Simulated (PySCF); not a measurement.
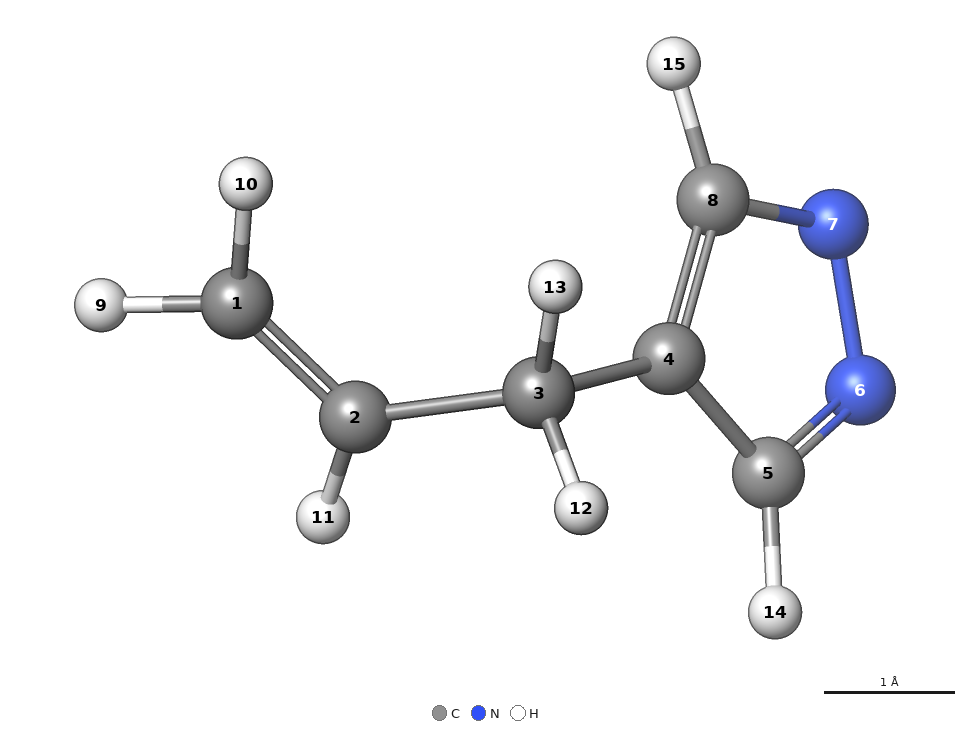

Orthographic view with a scale bar. State: charge −1, singlet. Geometry: a frame of a GFN2-xTB molecular-dynamics simulation, not a minimum.

Write Cartesian coordinates in Å in the frame of the picture: x to the right, y up, z towards the viewer, origin at the mean of the atomic positions.

```xyz
15
C6H7N2
C   -2.40   0.35   0.76
C   -1.49  -0.52   0.47
C   -0.08  -0.34   0.97
C    0.93  -0.07  -0.14
C    1.69  -0.96  -0.97
N    2.40  -0.32  -1.88
N    2.19   0.96  -1.72
C    1.27   1.15  -0.78
H   -3.45   0.34   0.40
H   -2.33   1.27   1.44
H   -1.74  -1.29  -0.26
H    0.25  -1.22   1.47
H    0.05   0.48   1.76
H    1.74  -2.03  -0.81
H    0.96   2.20  -0.71
```

Time and hardware: the PBE0/pcSseg-1 NMR shielding run behind this (15 atoms in its input) took 80 s of wall time on one thread (processor not recorded).
